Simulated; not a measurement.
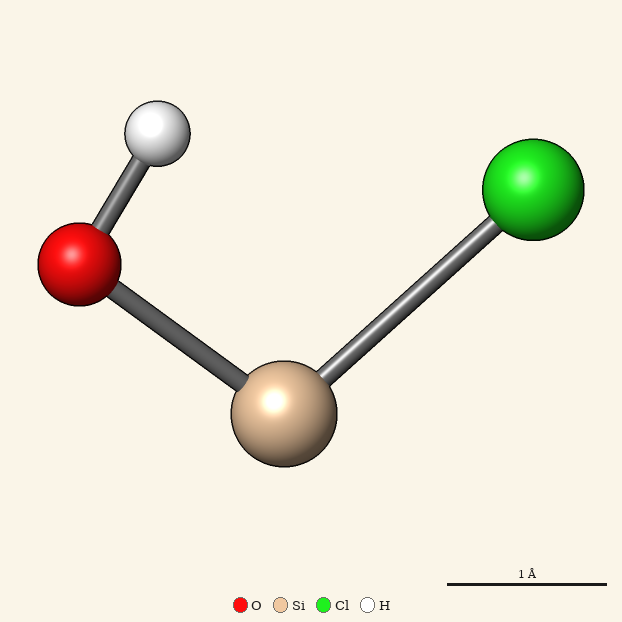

Source: calculation with the program.

The picture shows a molecular structure as a ball-and-stick model.

Geometry: moved along internal coordinates away from the minimum.

What is the molecular formula?

Answer. ClHOSi, 4 atoms: 1 chlorine, 1 hydrogen, 1 oxygen and 1 silicon.

Write the SMILES.

Answer. O[Si]Cl

Name some functional groups or characteristic bonds that it holds.

Answer. Among them: Si–O bond.

How many bonds of each kind are drawn?

Answer. 1 O–Si, 1 Cl–Si, 1 O–H.

Run time: the run behind this (4 atoms in its input) took 1.3 s (wall time) on 2 threads (processor not recorded). The program was a development build.
